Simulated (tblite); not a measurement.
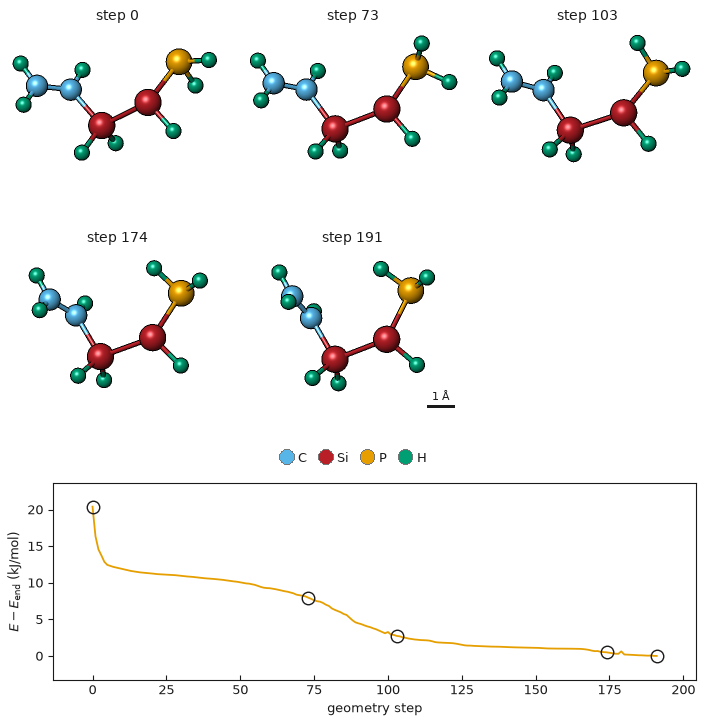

Frames of a relaxation of C2H8PSi2 (multiplicity 2), marked on the history of the run. A ball-and-stick model, seen at a tilt.

All numbers below come from tblite, GFN2-xTB geometry optimisation, gas phase. 

Describe the path.

Answer. After 191 geometry steps the energy has fallen by 20.4 kJ/mol. The atom that moves furthest after the best rigid fit is an H atom (2.52 Å). Largest moves by element: H 2.52 Å, C 0.88 Å, Si 0.64 Å, P 0.30 Å. Some distances before and after: C–Si 1.842 → 1.883 Å, Si–Si 2.290 → 2.324 Å, H–P 1.412 → 1.384 Å, P–Si 2.219 → 2.240 Å. Among the angles between lasting bonds that change: Si–Si–H 110.3° → 118.8°, P–Si–H 107.3° → 101.9°, C–Si–Si 110.5° → 106.3°. Among other motions, groups turn about P–Si by about 135°, C–Si by about 35°, Si–Si by about 30°. From step 0 to 73: H atoms move most (1.03 Å), energy −12.4 kJ/mol. From step 73 to 103: H atoms move most (0.94 Å), energy −5.24 kJ/mol. From step 103 to 174: an H atom moves most (0.61 Å), energy −2.24 kJ/mol. From step 174 to 191: an H atom moves most (0.62 Å), energy −0.49 kJ/mol.

```json
{"step": "0", "E − E(0), kJ/mol": "0.00"}
{"step": "1", "E − E(0), kJ/mol": "-4.05"}
{"step": "2", "E − E(0), kJ/mol": "-5.84"}
{"step": "3", "E − E(0), kJ/mol": "-6.66"}
{"step": "4", "E − E(0), kJ/mol": "-7.54"}
{"step": "5", "E − E(0), kJ/mol": "-7.96"}
{"step": "6", "E − E(0), kJ/mol": "-8.10"}
{"step": "7", "E − E(0), kJ/mol": "-8.23"}
{"step": "8", "E − E(0), kJ/mol": "-8.32"}
{"step": "9", "E − E(0), kJ/mol": "-8.42"}
{"step": "10", "E − E(0), kJ/mol": "-8.52"}
{"step": "20", "E − E(0), kJ/mol": "-9.13"}
{"step": "29", "E − E(0), kJ/mol": "-9.40"}
{"step": "39", "E − E(0), kJ/mol": "-9.81"}
{"step": "48", "E − E(0), kJ/mol": "-10.22"}
{"step": "58", "E − E(0), kJ/mol": "-11.08"}
{"step": "67", "E − E(0), kJ/mol": "-11.73"}
{"step": "77", "E − E(0), kJ/mol": "-12.98"}
{"step": "86", "E − E(0), kJ/mol": "-14.80"}
{"step": "96", "E − E(0), kJ/mol": "-16.75"}
{"step": "105", "E − E(0), kJ/mol": "-17.85"}
{"step": "115", "E − E(0), kJ/mol": "-18.39"}
{"step": "124", "E − E(0), kJ/mol": "-18.79"}
{"step": "134", "E − E(0), kJ/mol": "-19.11"}
{"step": "143", "E − E(0), kJ/mol": "-19.22"}
{"step": "153", "E − E(0), kJ/mol": "-19.35"}
{"step": "162", "E − E(0), kJ/mol": "-19.41"}
{"step": "172", "E − E(0), kJ/mol": "-19.84"}
{"step": "181", "E − E(0), kJ/mol": "-20.21"}
{"step": "191", "E − E(0), kJ/mol": "-20.39"}
```

Time and hardware: the GFN2-xTB geometry optimisation behind this (13 atoms in its input) took 2.3 s (wall time) on one thread of Arm Neoverse N1, with a peak memory of 0.18 GiB. The host was shared with other jobs.
